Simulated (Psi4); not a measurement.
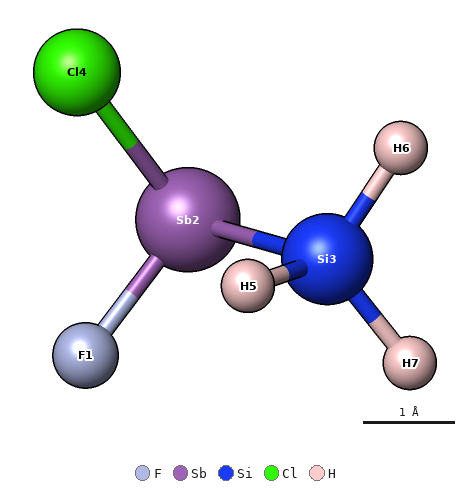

**Figure 1.** The structure (ball-and-stick view, seen at a tilt; atoms are numbered from 1 in the order of the input). Sticks mark near contacts.

**Run report: SiSbH$_{3}$ClF, single-point calculation**

SiSbH$_{3}$ClF, computed with B3LYP/def2-TZVPP, RKS, dispersion D4, core potentials def2 (Psi4 1.11).

The geometry was optimised with PBE0/def2-TZVP.

## Input (job.dat)
```
memory 4.4 GB

molecule system {
  F     -1.319226    -1.997108    -0.248547
  Sb    -1.285596    -0.545147     1.005585
  Si     0.351054     0.837999    -0.477215
  Cl     0.490420    -1.343848     2.317823
  H      1.404177    -0.082063    -0.969914
  H      0.937402     1.915936     0.361692
  H     -0.391735     1.446184    -1.612969
  symmetry c1
}

set globals {
  basis def2-TZVPP
  scf_type df
  dft_radial_points 99
  dft_spherical_points 590
}

energy('b3lyp-d4')
print_variables()
```

Run on 2 threads of AMD EPYC (Zen 3), 192 GiB of memory available, shared host.

Launch command:
```bash
psi4 -n 2 job.dat job.out
```

## Log
```
Psi4 1.11 release

   => Loading Basis Set <=

    Name: DEF2-TZVPP
    Role: ORBITAL
    Keyword: BASIS

    !!!  WARNING: ECP capability is in beta. Please check occupations closely.  !!!

   => B3LYP-D4(BJ,EEQ)ATM: Empirical Dispersion <=

        a1 =       0.408680
        a2 =       4.538071
       alp =      16.000000
        s6 =       1.000000
        s8 =       2.029294
        s9 =       1.000000
        ga =       3.000000
        gc =       2.000000
        wf =       6.000000

         ---------------------------------------------------------
                                   SCF
                              RKS Reference
                        2 Threads,   4196 MiB Core
         ---------------------------------------------------------

  ==> Geometry <==

    Molecular point group: c1
    Full point group: C1

    Geometry (in Angstrom), charge = 0, multiplicity = 1:

       Center              X                  Y                   Z               Mass
    ------------   -----------------  -----------------  -----------------  -----------------
         F           -0.583035081480    -1.394330566158    -1.134143699172    18.998403162730
         SB          -0.549405081480     0.057630433842     0.119988300828   120.903812000000
         SI           1.087244918520     1.440776433842    -1.362811699172    27.976926534650
         CL           1.226610918520    -0.741070566158     1.432226300828    34.968852682000
         H            2.140367918520     0.520714433842    -1.855510699172     1.007825032230
         H            1.673592918520     2.518713433842    -0.523904699172     1.007825032230
         H            0.344455918520     2.048961433842    -2.498565699172     1.007825032230

  Running in c1 symmetry.

  Rotational constants: A =      0.08105  B =      0.06239  C =      0.04618 [cm^-1]
  Rotational constants: A =   2429.93256  B =   1870.50199  C =   1384.32005 [MHz]
  Nuclear repulsion =  328.283407766577341

  Charge       = 0
  Multiplicity = 1
  Electrons    = 66
  Nalpha       = 33
  Nbeta        = 33

  ==> Algorithm <==

  SCF Algorithm Type is DF.
  DIIS enabled.
  MOM disabled.
  Fractional occupation disabled.
  Guess Type is SAD.
  Energy threshold   = 1.00e-06
  Density threshold  = 1.00e-06
  Integral threshold = 1.00e-12

  ==> Primary Basis <==

  Basis Set: DEF2-TZVPP
    Blend: DEF2-TZVPP
    Number of shells: 73
    Number of basis functions: 207
    Number of Cartesian functions: 236
    Spherical Harmonics?: true
    Max angular momentum: 3

  Core potential: DEF2-TZVPP
    Number of shells: 4
    Number of ECP primitives: 18
    Number of ECP core electrons: 28
    Max angular momentum: 3

  ==> DFT Potential <==

   => LibXC <=

    Version 7.1.2

   => Composite Functional: B3LYP-D4BJEEQATM <=

    B3LYP-d4bjeeqatm Hyb-GGA Exchange-Correlation Functional

    Deriv               =              1
    GGA                 =           TRUE
    Meta                =          FALSE

    Exchange Hybrid     =           TRUE
    MP2 Hybrid          =          FALSE

   => Exchange Functionals <=

    0.0800   Slater exchange
    0.7200         Becke 88

   => Exact (HF) Exchange <=

    0.2000               HF

   => Correlation Functionals <=

    0.1900   Vosko, Wilk & Nusair (VWN5_RPA)
    0.8100   Lee, Yang & Parr

   => LibXC Density Thresholds  <==

    XC_HYB_GGA_XC_B3LYP:  1.00E-15

   => Molecular Quadrature <=

    Radial Scheme          =       TREUTLER
    Pruning Scheme         =           NONE
    Nuclear Scheme         =       TREUTLER

    Blocking Scheme        =         OCTREE
    BS radius alpha        =              1
    Pruning alpha          =              1
    Radial Points          =             99
    Spherical Points       =            590
    Total Points           =         387863
    Total Blocks           =           2815
    Max Points             =            256
    Max Functions          =            189
    Weights Tolerance      =       1.00E-15

   => Loading Basis Set <=

    Name: (DEF2-TZVPP AUX)
    Role: JKFIT
    Keyword: DF_BASIS_SCF

  ==> Integral Setup <==

  DFHelper Memory: AOs need 0.189 GiB; user supplied 1.635 GiB.
  SCF_SUBTYPE=INCORE selected. In-core MEM_DF algorithm will be used.
  Using in-core AOs.

  ==> MemDFJK: Density-Fitted J/K Matrices <==

    J tasked:                   Yes
    K tasked:                   Yes
    wK tasked:                   No
    Memory [MiB]:              1674
    Algorithm:                 Core
    Schwarz Cutoff:           1E-12
    Mask sparsity (%):       9.5451
    Fitting Condition:        1E-10

   => Auxiliary Basis Set <=

  Basis Set: (DEF2-TZVPP AUX)
    Blend: DEF2-UNIVERSAL-JKFIT
    Number of shells: 165
    Number of basis functions: 605
    Number of Cartesian functions: 772
    Spherical Harmonics?: true
    Max angular momentum: 5

  Cached 100.0% of DFT collocation blocks in 1.438 [GiB].

  Minimum eigenvalue in the overlap matrix is 2.4105715797E-03.
  Reciprocal condition number of the overlap matrix is 4.5961045129E-04.
    Using symmetric orthogonalization.

  ==> Pre-Iterations <==

  SCF Guess: Superposition of Atomic Densities via on-the-fly atomic UHF (no occupation information).

   -------------------------
    Irrep   Nso     Nmo
   -------------------------
     A        207     207
   -------------------------
    Total     207     207
   -------------------------

  ==> Iterations <==

                           Total Energy        Delta E     RMS |[F,P]|

   @DF-RKS iter SAD: -1090.04305676363151   -1.09004e+03   0.00000e+00
   @DF-RKS iter   1: -1091.49418411381157   -1.45113e+00   4.62777e-03 DIIS/ADIIS
   @DF-RKS iter   2: -1091.26896963722402    2.25214e-01   6.10310e-03 DIIS/ADIIS
   @DF-RKS iter   3: -1091.83031094348553   -5.61341e-01   1.55191e-03 DIIS/ADIIS
   @DF-RKS iter   4: -1091.86085521760424   -3.05443e-02   4.70493e-04 DIIS/ADIIS
   @DF-RKS iter   5: -1091.86344280418484   -2.58759e-03   1.43714e-04 DIIS/ADIIS
   @DF-RKS iter   6: -1091.86381766066029   -3.74856e-04   2.92995e-05 DIIS
   @DF-RKS iter   7: -1091.86383666268625   -1.90020e-05   8.52242e-06 DIIS
   @DF-RKS iter   8: -1091.86383778527920   -1.12259e-06   1.84891e-06 DIIS
   @DF-RKS iter   9: -1091.86383783425163   -4.89724e-08   6.14649e-07 DIIS
  Energy and wave function converged.

  ==> Post-Iterations <==

   Electrons on quadrature grid:
      Ntotal   =   66.0000037274 ; deviation = 3.727e-06

    Orbital Energies [Eh]
    ---------------------

    Doubly Occupied:

       1A   -101.517640     2A    -66.126121     3A    -24.653364
       4A     -9.450547     5A     -7.209905     6A     -7.204791
       7A     -7.204026     8A     -5.769055     9A     -5.290116
      10A     -3.998762    11A     -3.996881    12A     -3.989837
      13A     -3.648500    14A     -3.647346    15A     -3.647093
      16A     -1.362727    17A     -1.355596    18A     -1.349894
      19A     -1.348840    20A     -1.346881    21A     -1.140512
      22A     -0.818437    23A     -0.597932    24A     -0.535418
      25A     -0.431958    26A     -0.417341    27A     -0.415798
      28A     -0.373847    29A     -0.371159    30A     -0.351945
      31A     -0.338669    32A     -0.330245    33A     -0.262974

    Virtual:

      34A     -0.076707    35A     -0.069155    36A     -0.024742
      37A      0.029613    38A      0.033008    39A      0.033645
      40A      0.096128    41A      0.105264    42A      0.123429
      43A      0.131128    44A      0.140430    45A      0.154606
      46A      0.163528    47A      0.165458    48A      0.207487
      49A      0.217769    50A      0.242714    51A      0.279816
      52A      0.282209    53A      0.290995    54A      0.309302
      55A      0.327840    56A      0.342001    57A      0.360425
      58A      0.383712    59A      0.403450    60A      0.421493
      61A      0.427403    62A      0.459277    63A      0.469071
      64A      0.494309    65A      0.502205    66A      0.525840
      67A      0.548162    68A      0.610165    69A      0.612817
      70A      0.635977    71A      0.663307    72A      0.667246
      73A      0.693627    74A      0.719991    75A      0.738920
      76A      0.755394    77A      0.802785    78A      0.807865
      79A      0.820424    80A      0.829076    81A      0.835312
      82A      0.862240    83A      0.888349    84A      0.892054
      85A      0.915206    86A      0.954404    87A      0.957102
      88A      0.970671    89A      0.993111    90A      1.060417
      91A      1.098809    92A      1.129209    93A      1.143956
      94A      1.153204    95A      1.199224    96A      1.227785
      97A      1.237912    98A      1.249251    99A      1.251425
     100A      1.262284   101A      1.287716   102A      1.314640
     103A      1.356049   104A      1.363132   105A      1.373746
     106A      1.386998   107A      1.413588   108A      1.433771
     109A      1.489395   110A      1.598512   111A      1.608562
     112A      1.733280   113A      1.747095   114A      1.822627
     115A      1.843771   116A      1.847912   117A      1.874547
     118A      1.982523   119A      1.990942   120A      2.062188
     121A      2.075046   122A      2.079225   123A      2.085166
     124A      2.089197   125A      2.122299   126A      2.144653
     127A      2.174019   128A      2.218454   129A      2.239956
     130A      2.292863   131A      2.375322   132A      2.403728
     133A      2.478868   134A      2.504470   135A      2.572772
     136A      2.583092   137A      2.593594   138A      2.635971
     139A      2.651449   140A      2.739312   141A      2.753985
     142A      2.776735   143A      3.127732   144A      3.179802
     145A      3.182591   146A      3.251174   147A      3.257117
     148A      3.306944   149A      3.312109   150A      3.331174
     151A      3.373490   152A      3.433003   153A      3.437102
     154A      3.522940   155A      3.544624   156A      3.559889
     157A      3.638002   158A      3.678077   159A      3.740059
     160A      3.742831   161A      3.802553   162A      3.910167
     163A      3.914216   164A      3.926658   165A      3.965370
     166A      4.019230   167A      4.084535   168A      4.086407
     169A      4.381939   170A      4.495343   171A      4.498055
     172A      4.603367   173A      4.613628   174A      4.671953
     175A      5.195005   176A      5.228123   177A      6.419710
     178A      6.710689   179A      6.727245   180A      6.875948
     181A      6.880072   182A      6.886139   183A      6.886656
     184A      6.895664   185A      6.897802   186A      6.914862
     187A      8.034450   188A      8.047334   189A      8.114933
     190A      8.122525   191A      8.173556   192A      8.285277
     193A      8.298525   194A      8.435265   195A      8.443751
     196A      8.680500   197A     10.688210   198A     10.711607
     199A     10.901558   200A     11.915851   201A     24.891600
     202A     39.155045   203A     39.191198   204A     39.206868
     205A     40.095145   206A     56.821098   207A    112.282286

    Final Occupation by Irrep:
              A
    DOCC [    33 ]
    NA   [    33 ]
    NB   [    33 ]

  @DF-RKS Final Energy: -1091.86383783425163

   => Energetics <=

    Nuclear Repulsion Energy =            328.2834077665773407
    One-Electron Energy =               -2253.1987912083777701
    Two-Electron Energy =                 897.9090097445514402
    DFT Exchange-Correlation Energy =     -64.8452698470529185
    Empirical Dispersion Energy =          -0.0121942899494513
    VV10 Nonlocal Energy =                  0.0000000000000000
    Total Energy =                      -1091.8638378342516262

Computation Completed

Properties will be evaluated at   0.000000,   0.000000,   0.000000 [a0]

Properties computed using the SCF density matrix

 Multipole Moments:

 ------------------------------------------------------------------------------------
     Multipole            Electronic (a.u.)      Nuclear  (a.u.)        Total (a.u.)
 ------------------------------------------------------------------------------------

 L = 1.  Multiply by 2.5417464519 to convert [e a0] to [Debye]
 Dipole X            :        -42.7020667           42.2327307           -0.4693360
 Dipole Y            :         -1.6409372            2.7166412            1.0757041
 Dipole Z            :         13.3419001          -13.3359109            0.0059892
 Magnitude           :                                                    1.1736488

 ------------------------------------------------------------------------------------

	total time  =         18 seconds =       0.30 minutes

  Variable Map:
  ----------------------------------------------------------------------------
  "B3LYP-D4(BJ,EEQ)ATM DISPERSION CORRECTION ENERGY" =>      -0.012194289949
  "CURRENT ENERGY"                                   =>   -1091.863837834252
  "CURRENT REFERENCE ENERGY"                         =>   -1091.863837834252
  "DD SOLVATION ENERGY"                              =>       0.000000000000
  "DFT FUNCTIONAL TOTAL ENERGY"                      =>   -1091.851643544302
  "DFT TOTAL ENERGY"                                 =>   -1091.863837834252
  "DFT VV10 ENERGY"                                  =>       0.000000000000
  "DFT XC ENERGY"                                    =>     -64.845269847053
  "DISPERSION CORRECTION ENERGY"                     =>      -0.012194289949
  "GRID ELECTRONS ALPHA"                             =>      33.000001863717
  "GRID ELECTRONS BETA"                              =>      33.000001863717
  "GRID ELECTRONS TOTAL"                             =>      66.000003727434
  "NUCLEAR REPULSION ENERGY"                         =>     328.283407766577
  "ONE-ELECTRON ENERGY"                              =>   -2253.198791208378
  "PCM POLARIZATION ENERGY"                          =>       0.000000000000
  "PE ENERGY"                                        =>       0.000000000000
  "SCF ITERATION ENERGY"                             =>   -1091.863837834252
  "SCF ITERATIONS"                                   =>       9.000000000000
  "SCF TOTAL ENERGY"                                 =>   -1091.863837834252
  "TWO-ELECTRON ENERGY"                              =>     897.909009744551
  "XC GRID RADIAL POINTS"                            =>      99.000000000000
  "XC GRID SPHERICAL POINTS"                         =>     590.000000000000
  "XC GRID TOTAL POINTS"                             =>  387863.000000000000

  Array Variable Map:
  ----------------------------------------------------------------------------
  "CURRENT DIPOLE"                                   =>      -0.469336040995 ... 0.005989196916 1 by 3
  "SCF DIPOLE"                                       =>      -0.469336040995 ... 0.005989196916 1 by 3
  "SCF TOTAL ENERGIES"                               =>   -1090.043056763632 ... -1091.863837834252 1 by 10

    Psi4 run time: 0:00:18.29
```

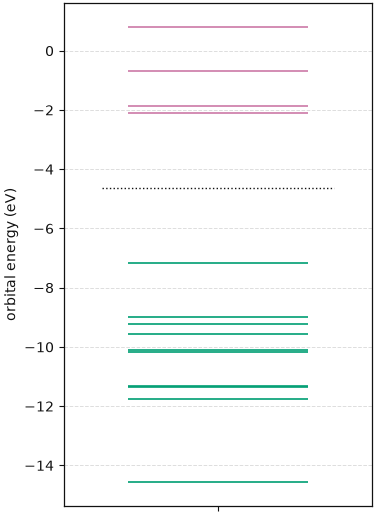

**Figure 2.** Orbital energies near the frontier; the dotted line parts filled from empty levels, and levels within 0.02 eV of each other stand side by side. Highest filled −7.16 eV, lowest empty −2.09 eV, 5.07 eV apart.

## Summary

| quantity | value |
| --- | --- |
| outcome | converged |
| total energy | −1091.863838 hartree |
| dispersion energy | −0.012194 hartree |
| basis functions | 207 |
| HOMO | −7.16 eV |
| LUMO | −2.09 eV |
| dipole moment | 2.98 D |
| wall time | 20 s (CPU time 60 s) |
| peak memory | 1.9 GiB |
